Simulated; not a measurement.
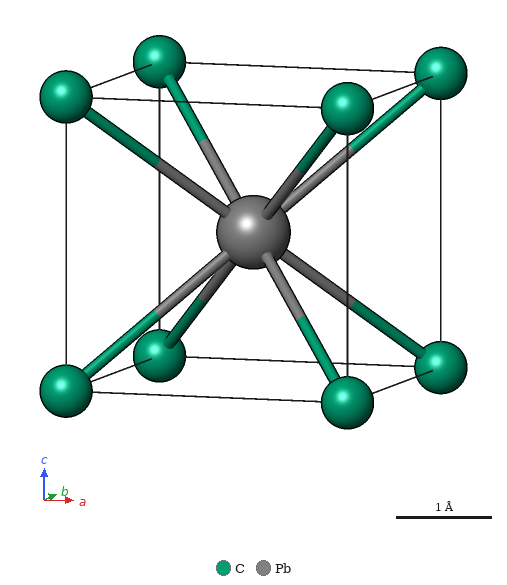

Phonons of crystalline PbC (a generated structure) at a fixed volume, at the zone centre. A ball-and-stick model of the cell of the calculation, seen slightly off an axis.

The calculation used DFT LDA, scalar-relativistic, plane waves, PAW.

Input file:
```yaml
crystal:
  lattice:
    - [3.1209, 0.0, 0.0]
    - [0.0, 3.1209, 0.0]
    - [0.0, 0.0, 3.1209]
  atoms:
    - { symbol: C, position: [0.0, 0.0, 0.0] }
    - { symbol: Pb, position: [0.5, 0.5, 0.5] }
basis:
  ecutwfc: 420
kpoints:
  mp_grid: { grid: [14, 14, 14] }
hamiltonian:
  xc: lda
scf:
  occupations: { method: fermi_dirac, width: 0.15 }
output:
  eigenvalues: true
phonons:
  method: dfpt
  eigenvectors: true
```

Command:
```bash
dft run input.yaml --threads 1 --pin off --max-ram 1228MiB --backend cpu --events-out ev --progress --plain --runs-dir out
```

The frequencies depend somewhat on the k-mesh and the smearing.

### List the optical modes.

The calculation's cell holds 2 atoms, so there are 3 optical modes, in 1 level. The optical modes span T₁u. No level is unstable.

| level | symmetry | frequency (cm⁻¹) | activity |
| --- | --- | --- | --- |
| 1 | T₁u | 56 | infrared-active |

The crystal is a metal, so free carriers screen the infrared response.

The displacement patterns (one member of each degenerate set):

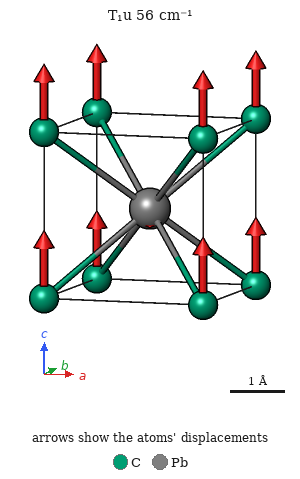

Timing: the LDA phonon run behind this took 38 s of wall time on one thread of AMD EPYC 7R43 (Zen 3), with a peak memory of 0.69 GiB. The host was shared with other jobs. The program was a development build.
